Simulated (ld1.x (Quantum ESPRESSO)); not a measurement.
# A TM potential for chlorine, from input to tests

Task: generate the file, and judge it by its errors in other configurations, its logarithmic derivatives, its ghosts and its cutoff.

Method: ld1.x (Quantum ESPRESSO) 7.5, PBEsol, scalar-relativistic.

## 1. Settings

The settings as typed:

```
element                 : chlorine (Cl, Z = 17)
type                    : norm-conserving Troullier–Martins (Kleinman–Bylander form)
frozen core             : [Ne]
valence charge          : 7
reference configuration : 3s2 3p4 (charge +1)
partial waves           : 3p (bound): rc 1.40 bohr; 3s (bound): rc 1.05 bohr
local potential         : the s channel
core correction         : a·sin(br)/r model core inside 0.75 bohr
```

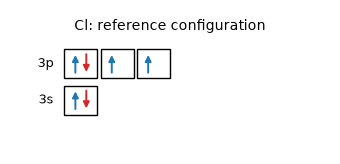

The outer shells as boxes. The arrows follow Hund's rule for the drawing; the calculation itself is spin-unpolarised.

## 2. The generation run

Cl.in

```
 &input
   title='Cl', zed=17., rel=1, dft='PBESOL', iswitch=3,
   config='[Ne] 3s2 3p4',
   nld=2, rlderiv=1.55, eminld=-4.0, emaxld=5.0, deld=0.02
 /
 &inputp
   pseudotype=2, tm=.true., lloc=0,
   nlcc=.true., rcore=0.75,
   file_pseudopw='Cl.UPF', file_wfcaegen='ae.wfc', file_wfcncgen='nc.wfc', file_beta='beta', file_chi='chi'
 /
2
3P  2  1   4.00   0.00  1.40  1.40  0.0
3S  1  0   2.00   0.00  1.05  1.05  0.0
 &test
   configts(1)='3s2 3p4'
 /
```

Started as:

```bash
$ ld1.x < Cl.in > Cl.out
```

What the program wrote to Cl.out (without the banner and most projector matrices):

```text
     Program LD1 v.7.5
     --------------------------- All-electron run ----------------------------

     Cl
     scalar relativistic calculation

     atomic number is 17.00
     dft =PBESOL   lsd =0 sic =0 latt =0  beta=0.20 tr2=1.0E-14
     Exchange-correlation= PBESOL
                           (   1   4  10   8   0   0   0)
     mesh =1157 r(mesh) = 101.16842 a.u. xmin = -7.00 dx = 0.01250
     1 Ry =  13.60569312 eV, c = 137.03599908

     n l     nl                  e(Ry)          e(Ha)          e(eV)
     1 0     1S 1( 2.00)      -202.8492      -101.4246     -2759.9034
     2 0     2S 1( 2.00)       -19.4772        -9.7386      -265.0002
     2 1     2P 1( 6.00)       -15.0128        -7.5064      -204.2601
     3 0     3S 1( 2.00)        -2.3526        -1.1763       -32.0084
     3 1     3P 1( 4.00)        -1.4244        -0.7122       -19.3804

     final scf error:  4.0E-15 reached in  22 iterations

     Etot =    -920.465589 Ry,    -460.232794 Ha,  -12523.572332 eV

     Ekin =     924.498990 Ry,     462.249495 Ha,   12578.449555 eV
     Encl =   -2182.805674 Ry,   -1091.402837 Ha,  -29698.584154 eV
     Eh   =     391.836335 Ry,     195.918167 Ha,    5331.204928 eV
     Exc  =     -53.995240 Ry,     -26.997620 Ha,    -734.642660 eV

     normalization and overlap integrals

     s(1S/1S) =  1.000000  <r> =   0.0911  <r2> =    0.0112  r(max) =   0.0596
     s(2S/2S) =  1.000000  <r> =   0.4446  <r2> =    0.2349  r(max) =   0.3603
     s(2P/2P) =  1.000000  <r> =   0.4070  <r2> =    0.2065  r(max) =   0.3025
     s(3S/3S) =  1.000000  <r> =   1.4905  <r2> =    2.5678  r(max) =   1.2735
     s(3P/3P) =  1.000000  <r> =   1.7053  <r2> =    3.4340  r(max) =   1.3900

     ------------------------ End of All-electron run ------------------------

     --------------------- Generating NC pseudopotential ---------------------

      Generating local pot.: lloc=0, matching radius rcloc =   1.0500

      Computing core charge for nlcc:

       r > 0.75 : true rho core
       r < 0.75 : rho core = a sin(br)/r    a=   9.62  b=   3.55

      Integrated core pseudo-charge :   2.67

      Wfc   3P  rcut= 1.407  Using Troullier-Martins method

     ------------------- End of pseudopotential generation -------------------

     [... the all-electron block is printed once more ...]


     Computing logarithmic derivative in   1.54582
     Computing logarithmic derivative in   1.54582
     Computing the partial wave expansion
       no projector for channel:   0
     R is outside the sphere for l=    1 j= 0.00

     ---------------------- Testing the pseudopotential ----------------------

     Cl
     scalar relativistic calculation

     atomic number is 17.00   valence charge is  7.00
     dft =PBESOL   lsd =0 sic =0 latt =0  beta=0.20 tr2=1.0E-14
     mesh =1157 r(mesh) = 101.16842 xmin = -7.00 dx = 0.01250

     n l     nl             e AE (Ry)        e PS (Ry)    De AE-PS (Ry)
     1 0     3S   1( 2.00)       -2.35258       -2.35258        0.00000
     2 1     3P   1( 4.00)       -1.42444       -1.42444        0.00001

     eps = 8.9E-15  iter = 11

     Etot =    -920.465589 Ry,    -460.232794 Ha,  -12523.572332 eV
     Etotps =   -33.399193 Ry,     -16.699597 Ha,    -454.419174 eV

     Ekin =      10.068888 Ry,       5.034444 Ha,     136.994205 eV
     Encl =     -52.081179 Ry,     -26.040589 Ha,    -708.600539 eV
     Ehrt =      19.833711 Ry,       9.916855 Ha,     269.851379 eV
     Ecxc =      -9.828054 Ry,      -4.914027 Ha,    -133.717485 eV
     (Ecc =      -4.490920 Ry,      -2.245460 Ha,     -61.102074 eV)
     Epseu=      -1.392559 Ry,      -0.696280 Ha,     -18.946734 eV

     ---------------------- End of pseudopotential test ----------------------
```

It took 0.68 s on 1 thread of Neoverse-V2, shared host. This counts the later configuration tests of the new file too.

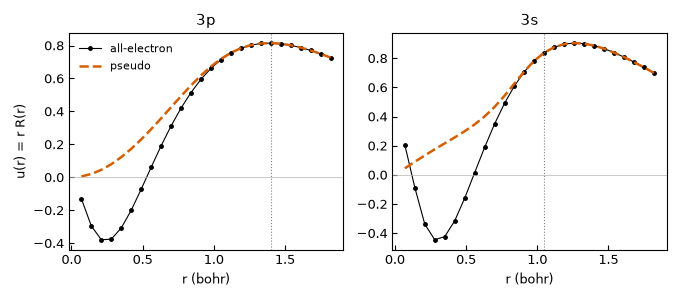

All-electron and pseudo partial waves (3p, 3s), with the matching radii dotted. The curves join 26 sampled radii.

## 3. Transferability test

Cl.test.in

```
 &input
   title='Cl', zed=17., rel=1, dft='PBESOL', iswitch=2,
   config='[Ne] 3s2 3p4'
 /
 &test
   file_pseudo='Cl.UPF', nconf=8,
   configts(1)='3s2 3p4',
   configts(2)='3s2 3p5',
   configts(3)='3s2 3p3',
   configts(4)='3s2 3p2',
   configts(5)='3s2 3p1',
   configts(6)='3s1 3p6',
   configts(7)='3s2 3p5.3',
   configts(8)='3s2 3p4.5'
 /
```

Started as:

```bash
$ ld1.x < Cl.test.in > Cl.test.out
```

Cl.test.out, the pseudopotential blocks:

```text
     ---------------------- Testing the pseudopotential ----------------------

     Cl
     scalar relativistic calculation

     atomic number is 17.00   valence charge is  7.00
     dft =PBESOL   lsd =0 sic =0 latt =0  beta=0.20 tr2=1.0E-14
     mesh =1157 r(mesh) = 101.16842 xmin = -7.00 dx = 0.01250

     n l     nl             e AE (Ry)        e PS (Ry)    De AE-PS (Ry)
     1 0     3S   1( 2.00)       -2.35258       -2.35258        0.00000
     2 1     3P   1( 4.00)       -1.42444       -1.42444        0.00001

     eps = 4.4E-15  iter = 12

     Etot =    -920.465589 Ry,    -460.232794 Ha,  -12523.572332 eV
     Etotps =   -33.399193 Ry,     -16.699597 Ha,    -454.419173 eV

     Ekin =      10.068888 Ry,       5.034444 Ha,     136.994207 eV
     Encl =     -52.081179 Ry,     -26.040590 Ha,    -708.600539 eV
     Ehrt =      19.833711 Ry,       9.916855 Ha,     269.851379 eV
     Ecxc =      -9.828054 Ry,      -4.914027 Ha,    -133.717485 eV
     (Ecc =      -4.490920 Ry,      -2.245460 Ha,     -61.102074 eV)
     Epseu=      -1.392559 Ry,      -0.696280 Ha,     -18.946735 eV

     ---------------------- End of pseudopotential test ----------------------

     ---------------------- Testing the pseudopotential ----------------------

     Cl
     [...]
     n l     nl             e AE (Ry)        e PS (Ry)    De AE-PS (Ry)
     1 0     3S   1( 2.00)       -1.51541       -1.51613        0.00072
     2 1     3P   1( 5.00)       -0.62925       -0.62982        0.00056

     eps = 3.6E-15  iter = 11

     Etot =    -921.482478 Ry,    -460.741239 Ha,  -12537.407812 eV
     Etotps =   -34.416551 Ry,     -17.208276 Ha,    -468.261034 eV
     dEtot_ae =      -1.016889 Ry
     dEtot_ps =      -1.017358 Ry,   Delta E=       0.000469 Ry

     [...]
     ---------------------- End of pseudopotential test ----------------------

     ---------------------- Testing the pseudopotential ----------------------

     Cl
     [...]
     n l     nl             e AE (Ry)        e PS (Ry)    De AE-PS (Ry)
     1 0     3S   1( 2.00)       -3.29449       -3.29243       -0.00206
     2 1     3P   1( 3.00)       -2.32496       -2.32292       -0.00204

     eps = 7.4E-15  iter = 11

     Etot =    -918.598883 Ry,    -459.299442 Ha,  -12498.174506 eV
     Etotps =   -31.533211 Ry,     -15.766605 Ha,    -429.031192 eV
     dEtot_ae =       1.866706 Ry
     dEtot_ps =       1.865982 Ry,   Delta E=       0.000724 Ry

     [...]
     ---------------------- End of pseudopotential test ----------------------

     ---------------------- Testing the pseudopotential ----------------------

     Cl
     [...]
     n l     nl             e AE (Ry)        e PS (Ry)    De AE-PS (Ry)
     1 0     3S   1( 2.00)       -4.32060       -4.31481       -0.00578  !
     2 1     3P   1( 2.00)       -3.31202       -3.30589       -0.00613  !

     eps = 1.1E-15  iter =  9

     Etot =    -915.787193 Ry,    -457.893597 Ha,  -12459.919519 eV
     Etotps =   -28.725215 Ry,     -14.362607 Ha,    -390.826460 eV
     dEtot_ae =       4.678395 Ry
     dEtot_ps =       4.673978 Ry,   Delta E=       0.004417 Ry

     [...]
     ---------------------- End of pseudopotential test ----------------------

     ---------------------- Testing the pseudopotential ----------------------

     Cl
     [...]
     n l     nl             e AE (Ry)        e PS (Ry)    De AE-PS (Ry)
     1 0     3S   1( 2.00)       -5.41617       -5.40499       -0.01118  !
     2 1     3P   1( 1.00)       -4.37186       -4.35926       -0.01260  !

     eps = 5.5E-15  iter =  7

     Etot =    -911.951001 Ry,    -455.975501 Ha,  -12407.725466 eV
     Etotps =   -24.897929 Ry,     -12.448965 Ha,    -338.753585 eV
     dEtot_ae =       8.514588 Ry
     dEtot_ps =       8.501264 Ry,   Delta E=       0.013324 Ry

     [...]
     ---------------------- End of pseudopotential test ----------------------

     ---------------------- Testing the pseudopotential ----------------------

     Cl
     [...]
     n l     nl             e AE (Ry)        e PS (Ry)    De AE-PS (Ry)
     1 0     3S   1( 1.00)       -1.56365       -1.56440        0.00075
     2 1     3P   1( 6.00)       -0.66919       -0.66959        0.00040

     eps = 1.9E-15  iter = 18

     Etot =    -920.592127 Ry,    -460.296064 Ha,  -12525.293977 eV
     Etotps =   -33.525933 Ry,     -16.762966 Ha,    -456.143555 eV
     dEtot_ae =      -0.126539 Ry
     dEtot_ps =      -0.126740 Ry,   Delta E=       0.000201 Ry

     [...]
     ---------------------- End of pseudopotential test ----------------------

     ---------------------- Testing the pseudopotential ----------------------

     Cl
     [...]
     n l     nl             e AE (Ry)        e PS (Ry)    De AE-PS (Ry)
     1 0     3S   1( 2.00)       -1.28992       -1.29066        0.00074
     2 1     3P   1( 5.30)       -0.41595       -0.41648        0.00053

     eps = 9.2E-15  iter = 11

     Etot =    -921.638910 Ry,    -460.819455 Ha,  -12539.536175 eV
     Etotps =   -34.573165 Ry,     -17.286583 Ha,    -470.391873 eV
     dEtot_ae =      -1.173321 Ry
     dEtot_ps =      -1.173972 Ry,   Delta E=       0.000651 Ry

     [...]
     ---------------------- End of pseudopotential test ----------------------

     ---------------------- Testing the pseudopotential ----------------------

     Cl
     [...]
     n l     nl             e AE (Ry)        e PS (Ry)    De AE-PS (Ry)
     1 0     3S   1( 2.00)       -1.91910       -1.91960        0.00050
     2 1     3P   1( 4.50)       -1.01205       -1.01248        0.00043

     eps = 5.9E-15  iter = 11

     Etot =    -921.073510 Ry,    -460.536755 Ha,  -12531.843527 eV
     Etotps =   -34.007290 Ry,     -17.003645 Ha,    -462.692757 eV
     dEtot_ae =      -0.607922 Ry
     dEtot_ps =      -0.608097 Ry,   Delta E=       0.000176 Ry

     [...]
     ---------------------- End of pseudopotential test ----------------------
```

Energies count from the reference configuration 3s2 3p4; the error is all-electron less pseudo.

| valence configuration | charge | ΔE all-electron (eV) | error AE − PS (meV) |
| --- | --- | --- | --- |
| 3s2 3p5 | 0 | -13.835 | +6.4 |
| 3s2 3p3 | +2 | 25.398 | +9.9 |
| 3s2 3p2 | +3 | 63.653 | +60 |
| 3s2 3p1 | +4 | 115.847 | +181 |
| 3s1 3p6 | 0 | -1.722 | +2.7 |
| 3s2 3p5.3 | -0.3 | -15.964 | +8.9 |
| 3s2 3p4.5 | +0.5 | -8.271 | +2.4 |

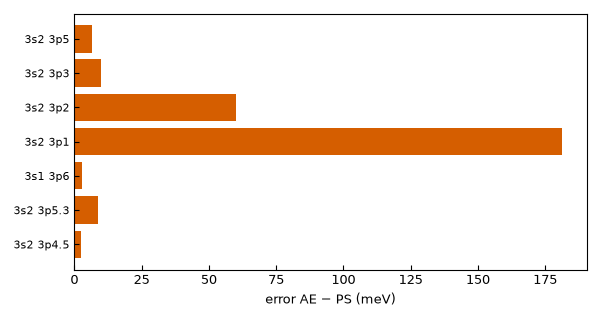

Error of the potential in each test configuration.

## 4. Scattering by logarithmic derivatives

Taken from the files of the generation run. The phase is arctan(r·u′/u) with u = r·R, unwrapped, with energies in Ry. A pole is an energy at which the radial function vanishes at the test radius. The pseudo phase is shifted by a multiple of π to meet the all-electron one at the reference energy. Levels narrower than the energy grid can be missing from the poles. The last column is the largest difference on the grid between −1 and +1 Ry.

```tsv
channel	radius (bohr)	reference (Ry)	poles AE	poles PS	window around the reference with phases within 0.05 rad (Ry)	largest difference near zero (rad)
s	1.55	-2.35	1.88	1.62	below 4.3	0.010
p	1.55	-1.42	3.14	2.90	the whole range	0.007
```

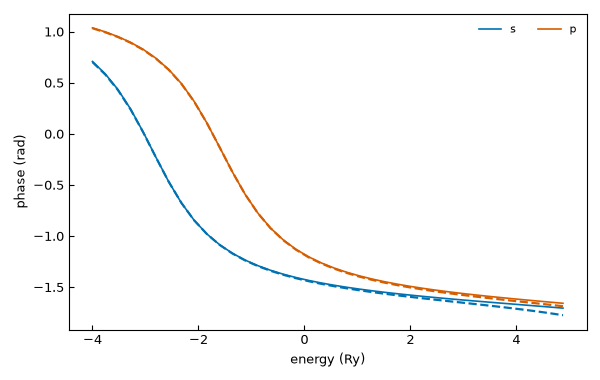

All-electron (solid) and pseudo (dashed) phases against energy.

## 5. Plane-wave convergence, by spherical Bessel functions

This step uses the generator's waves and projectors in a separate script. Basis: spherical Bessel functions vanishing at 20 bohr, q² up to the cutoff; potential fixed at the reference.

All-electron valence levels (Ry): 3p -1.4244, 3s -2.3526. The lowest levels of each channel (Ry) by cutoff; the last column sums, over occupied levels, occupation times the distance from the level at 400 Ry. A positive value at high cutoff is not a bound level.

```csv
cutoff (Ry),p #1,s #1,d #1,f #1,Σ f·Δε (mRy)
8,-1.3498,-2.1486,-0.2032,-0.0449,706.3
15,-1.4207,-2.2623,-0.2081,-0.0449,195.7
30,-1.4230,-2.3117,-0.2086,-0.0449,87.5
45,-1.4244,-2.3256,-0.2093,-0.0449,54.3
60,-1.4244,-2.3439,-0.2095,-0.0449,17.6
70,-1.4244,-2.3480,-0.2095,-0.0449,9.3
90,-1.4244,-2.3488,-0.2096,-0.0449,7.6
140,-1.4244,-2.3519,-0.2097,-0.0449,1.4
160,-1.4244,-2.3521,-0.2097,-0.0449,0.9
200,-1.4244,-2.3523,-0.2097,-0.0449,0.6
400,-1.4244,-2.3526,-0.2097,-0.0449,0.0
```

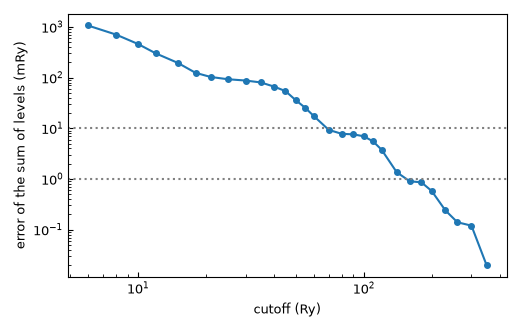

Occupation-weighted error of the valence levels against the cutoff; the dotted lines mark 10 and 1 mRy.

The sum stays within 10 mRy from 70 Ry and within 1 mRy from 160 Ry. The sum leaves out empty levels, which can need more. Ghost test: no level below the all-electron spectrum of its channel (p, s, d, f tested).

## 6. Results

| quantity | value |
| --- | --- |
| cutoffs for 10 and 1 mRy, occupied levels | 70 Ry and 160 Ry |
| bound ghosts | none found |
| largest test error (AE − PS) | +181 meV, for 3s2 3p1 |
| largest phase difference near zero energy, channels read | 0.010 rad |

**Reading.** The worst unpolarised test, 3s2 3p1, is off by 181 meV on 115.8 eV; by total energies transferability rates as fair for so large an energy. That test lies far up in energy; among those under 40 eV, nearer to bonding, the largest error is 9.9 meV. The potential is of middling hardness: the looser tolerance needs 70 Ry. The slowest occupied level is 3s: taken alone it needs 140 Ry to come within 1 mRy, against 35 Ry for 3p. The Bessel-basis test finds no level below the valence levels. Near zero energy the phases of the channels with partial waves agree within 0.010 rad. These are tests on the free atom; a crystal test is still owed.
